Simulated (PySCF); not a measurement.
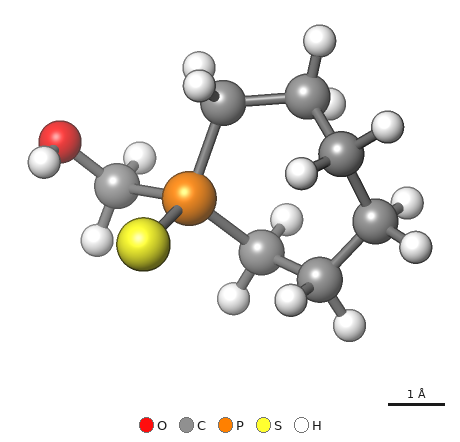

This is the input geometry for a relaxation of C7H15OPS. A ball-and-stick model, seen at a tilt.

The start comes from GFN2-xTB. Its atoms were then displaced at random by about 0.01 Å.

The calculation used PySCF 2.14.0, density-fitted response routines, PBE0-D3(BJ)/def2-SVP geometry optimisation, gas phase.

```xyz
25

O     3.5074    0.9201   -0.6558
C     2.8059   -0.0649    0.0323
P     1.0257   -0.1144   -0.5815
S     1.0317   -0.4934   -2.4810
C     0.2523   -1.3820    0.5104
C    -1.1400   -1.7489    0.0270
C    -2.2039   -0.7368    0.3893
C    -1.9738    0.6640   -0.2081
C    -0.9752    1.5226    0.5831
C     0.3904    1.5548   -0.1008
H     3.3616    0.7819   -1.6009
H     2.8660    0.1882    1.1043
H     3.2398   -1.0400   -0.1361
H     0.9008   -2.2436    0.4669
H     0.2362   -1.0351    1.5548
H    -1.4142   -2.7071    0.4632
H    -1.0949   -1.8590   -1.0603
H    -3.1742   -1.1123    0.0194
H    -2.3022   -0.6667    1.4790
H    -2.9758    1.1828   -0.2046
H    -1.6840    0.5584   -1.2525
H    -0.8697    1.1306    1.5789
H    -1.3305    2.5574    0.6051
H     0.3235    2.1143   -1.0587
H     1.1496    2.0413    0.5257
```

**Predict the outcome.**

The energy falls by 4.68 kcal/mol in 8 geometry steps. The atom that moves furthest after the best rigid fit is H11 (0.20 Å). By element the largest moves are H 0.20 Å, O 0.16 Å, P 0.10 Å, C 0.09 Å, S 0.08 Å. Near-neighbour distances that change, for instance: C2–P3 1.884 → 1.848 Å, P3–S4 1.937 → 1.967 Å, C2–H13 1.080 → 1.110 Å, C8–H20 1.128 → 1.101 Å. Bond angles that change, for instance: H22–C9–H23 111.0° → 105.2°, C8–C9–C10 111.2° → 115.5°, C2–P3–C5 102.8° → 105.8°.

Step by step:

```json
{"step": "0", "E − E(0), kcal/mol": "0.00"}
{"step": "1", "E − E(0), kcal/mol": "-4.25"}
{"step": "2", "E − E(0), kcal/mol": "-4.58"}
{"step": "3", "E − E(0), kcal/mol": "-4.63"}
{"step": "4", "E − E(0), kcal/mol": "-4.65"}
{"step": "5", "E − E(0), kcal/mol": "-4.66"}
{"step": "6", "E − E(0), kcal/mol": "-4.67"}
{"step": "7", "E − E(0), kcal/mol": "-4.67"}
{"step": "8", "E − E(0), kcal/mol": "-4.68"}
```

The structure at the end:

```xyz
25

O     3.5731    0.8211   -0.7696
C     2.8546   -0.0372    0.0512
P     1.1004   -0.0911   -0.5265
S     1.0990   -0.4580   -2.4585
C     0.2787   -1.3701    0.4903
C    -1.1216   -1.7372    0.0069
C    -2.2241   -0.7421    0.3495
C    -2.0529    0.6848   -0.1746
C    -0.9949    1.5228    0.5580
C     0.3870    1.5468   -0.0867
H     3.3051    0.6065   -1.6822
H     2.8994    0.3308    1.0899
H     3.2280   -1.0824    0.0409
H     0.9435   -2.2459    0.4097
H     0.2870   -1.0469    1.5462
H    -1.3877   -2.7155    0.4393
H    -1.0728   -1.8839   -1.0858
H    -3.1710   -1.1479   -0.0425
H    -2.3498   -0.6999    1.4473
H    -3.0253    1.1925   -0.0793
H    -1.8266    0.6611   -1.2554
H    -0.9176    1.1783    1.6039
H    -1.3345    2.5691    0.6218
H     0.3593    2.0851   -1.0462
H     1.1161    2.0712    0.5517
```

The end point in the same view:

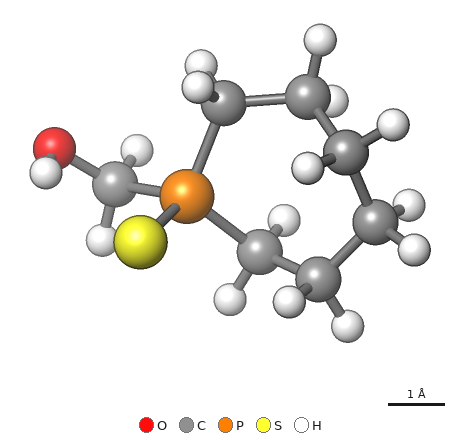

The PBE0-D3(BJ)/def2-SVP geometry optimisation behind this (25 atoms in its input) took 5.1 min of wall time on one thread of Arm Neoverse V1, with a peak memory of 0.95 GiB. The host was shared, so the time is rough.
